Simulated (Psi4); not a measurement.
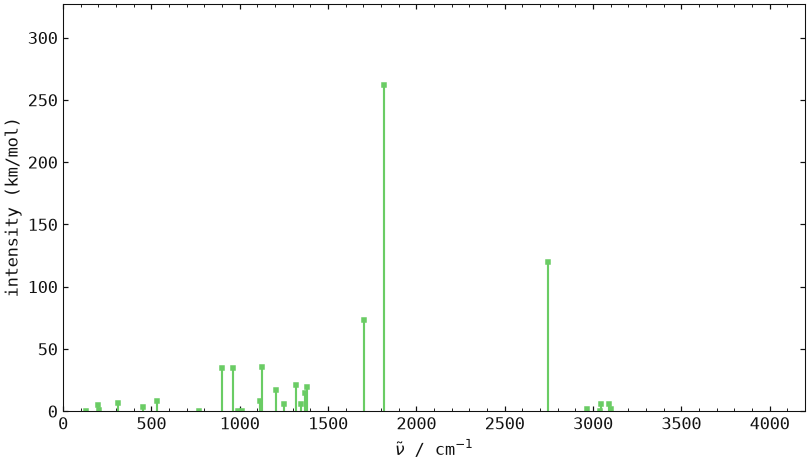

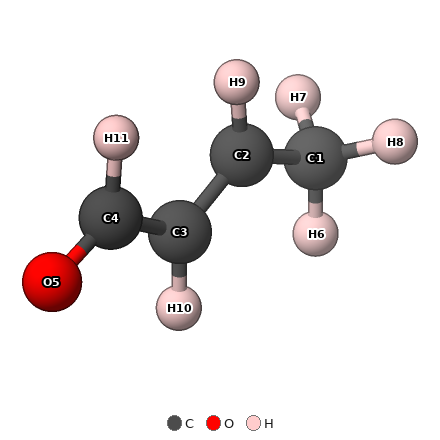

Infrared spectrum of C₄H₆O (trans-crotonaldehyde), SMILES C/C=C/C=O. Unscaled harmonic wavenumbers and double-harmonic intensities, SVWN-RPA/def2-SVP, Psi4 1.11, at a geometry relaxed at this level, isolated molecule.

Q: Which is the highest mode?

A: 3104.1 cm⁻¹ (1.5 km/mol), a very weak line.

Q: Which lines are the most intense?

A: 1815.1 cm⁻¹ (261.8 km/mol), 2742.5 cm⁻¹ (119.5 km/mol) and 1705.4 cm⁻¹ (73.1 km/mol).

Q: List the modes.

A:
```
  cm⁻¹  km/mol
 131.2     0.3
 197.2     4.8
 203.7     1.2
 308.5     6.9
 452.0     3.2
 534.1     8.3
 771.1     0.3
 902.0    34.4
 962.0    34.4
 992.2     0.2
1012.1     0.2
1114.7     8.3
1124.0    35.1
1206.8    16.6
1252.0     5.8
1319.3    20.8
1347.9     5.4
1369.4    14.5
1380.9    19.7
1705.4    73.1
1815.1   261.8
2742.5   119.5
2964.5     2.1
3039.8     0.5
3042.7     5.9
3090.6     5.6
3104.1     1.5
```

Caveats: double-zeta basis; one conformer of a flexible molecule.

Time and hardware: the Psi4 run behind this (11 atoms in its input) took 3.6 min (wall time) on one thread of Intel Xeon at 2.6 GHz (Ice Lake). Command: `psi4 -i c4h6o.in -o c4h6o.out -n 1`. The host was shared with other jobs.
